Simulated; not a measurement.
**Cd2S3: one candidate structure**

Where does Cd2S3 go from the start given, A-type sesquioxide type (P-3m1, No. 164)?

Computed with an electronic-structure code (DFT PBE, scalar-relativistic, plane waves, PAW, unless a step's input says otherwise).

1 further run of the same task is left out (it didn't finish).

## 1. The starting structure

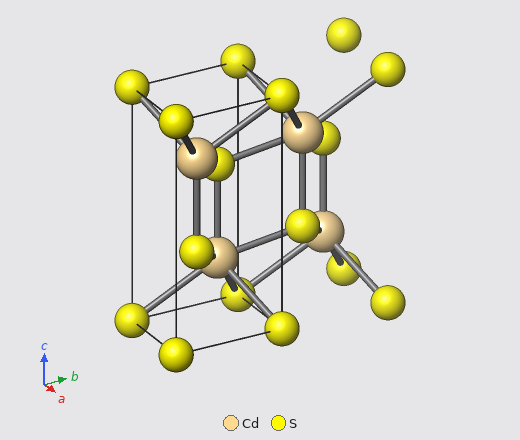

Start, viewed slightly off an axis; cadmium orange, sulfur yellow. 1×2×1 cells are drawn. Atoms on the faces are drawn again on the opposite ones.

Coordinates:

```cif
data_structure
_symmetry_space_group_name_H-M 'P 1'
_symmetry_Int_Tables_number 1
_cell_length_a 4.3168
_cell_length_b 4.3168
_cell_length_c 6.7163
_cell_angle_alpha 90.000
_cell_angle_beta 90.000
_cell_angle_gamma 120.000
_cell_volume 108.39
loop_
_atom_site_label
_atom_site_type_symbol
_atom_site_fract_x
_atom_site_fract_y
_atom_site_fract_z
_atom_site_occupancy
Cd1 Cd 0.33333 0.66667 0.24500 1
Cd2 Cd 0.66667 0.33333 0.75500 1
S1 S 0.00000 0.00000 0.00000 1
S2 S 0.33333 0.66667 0.64500 1
S3 S 0.66667 0.33333 0.35500 1
```

## 2. Quick check of gap, pressure and forces

Input file input.yaml:

```yaml
crystal:
  lattice:
    - [4.3168229018, 0.0, 0.0]
    - [-2.1584114509, 3.7384782966, 0.0]
    - [0.0, 0.0, 6.7162752254]
  atoms:
    - { symbol: Cd, position: [0.3333333333, 0.6666666667, 0.245] }
    - { symbol: Cd, position: [0.6666666667, 0.3333333333, 0.755] }
    - { symbol: S, position: [0.0, 0.0, 0.0] }
    - { symbol: S, position: [0.3333333333, 0.6666666667, 0.645] }
    - { symbol: S, position: [0.6666666667, 0.3333333333, 0.355] }
basis:
  ecutwfc: 420
kpoints:
  mp_grid: { grid: [6, 6, 4] }
hamiltonian:
  xc: pbe
scf:
  occupations: { method: gaussian, width: 0.1 }
  lower_state_search: "off"
output:
  forces: true
  stress: true
  eigenvalues: true
```

The run is started by

```
dft run input.yaml --threads 1 --pin off --max-ram 2560MiB --backend cpu --events-out ev --progress --plain --runs-dir out
```

The log of the run (excerpt; [...] marks lines left out):

```text
Warning: RAYON_NUM_THREADS=1 ignored (pool sized by the plan → 1); use --threads N
[...]
Pseudopotentials: kind: paw
Pseudopotential: Cd, paw, valence charge 20, recommended cutoff 420 eV (normal), Cd.paw
Pseudopotential: S, paw, valence charge 6, recommended cutoff 420 eV (normal), S.paw
Functional definition: PBE
[...]
Crystal: 5 atoms, lattice volume = 108.390 Å³
Basis set: ecut = 420 eV, 2141 PW (Γ), exchange–correlation on 60×60×90 points (8 copies of the dense FFT grid, shifted against one another)
Bands: 35, of which v1, the nominal top of the filled ones, is band 29 counted from 1 (28 counted from 0)
Symmetry: 12 space group operations
Space group: P-3m1 (ITA 164), of the structure as read, at distance tolerance 4.8e-5 Å
[...]
SCF converged after 7 iterations
Free energy (F): -19214.836947 eV
[...]
E sigma→0 (E₀):  -19214.824819 eV
Entropy (-TS):   -0.024255 eV (-4.851 meV/atom)
Fermi energy:    8.105868 eV
[...]
--- Forces (eV/Å), atoms counted from 1 ---
  atom   1  Cd     0.00000000     0.00000000    -0.51967022
  atom   2  Cd     0.00000000    -0.00000000     0.51967022
  atom   3  S      0.00000000     0.00000000     0.00000000
  atom   4  S      0.00000000     0.00000000     0.58340661
  atom   5  S      0.00000000    -0.00000000    -0.58340661
[...]
--- Stress (GPa, compression-positive) ---
        0.873836       0.000000       0.000000
        0.000000       0.873836       0.000000
        0.000000      -0.000000       3.503286
  P = ⅓ Tr σ = 1.7503 GPa (17.503 kbar)
--- Band table (eV; the first three rows and the last of 24) ---
[...]
```

Run time: 2.2 s. Hardware: 1 thread of Intel Xeon 6975P-C (Granite Rapids), shared host; peak memory 0.42 GiB.

From the probe: pressure 1.8 GPa, largest force 0.58 eV/Å, gap on this mesh none (metal). With stress or forces this large, a rough relaxation on a coarse mesh goes ahead of the careful one.

(Continued in part 2 of 3.)
